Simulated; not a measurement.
# Y₂CF₂ MXene bilayer from above and from the side

Y₂CF₂ MXene bilayer; a = 3.552 Å in the plane. Cell and atoms were relaxed with PBE with D3(BJ) dispersion.

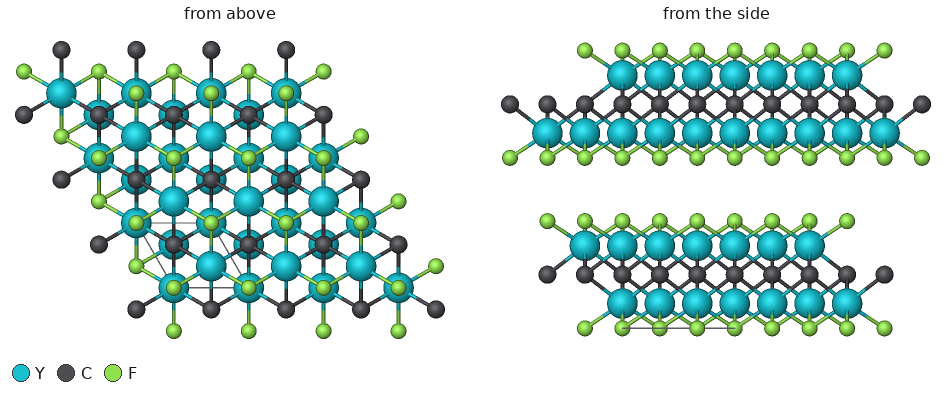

Two layers lie on one another. The gap between them, from the highest nuclei of one to the lowest of the next, measures 3.00 Å, and no bonds cross it. Atoms on its two sides lie straight above one another. Around each Y lie three C and three F, at the corners of an octahedron, 2.36–2.47 Å away. Seen from above, the upper and lower neighbours of Y show at different places, turned by about 60°, which tells the octahedron from a prism.

Measured cost: 2 min on 4 threads of Intel Xeon Platinum 8375C at 2.90GHz (Ice Lake), shared host (cell relaxation, PBE-D3(BJ), Y2CF2, 10 atoms, k-mesh 12×12×1, cutoff 420 eV).
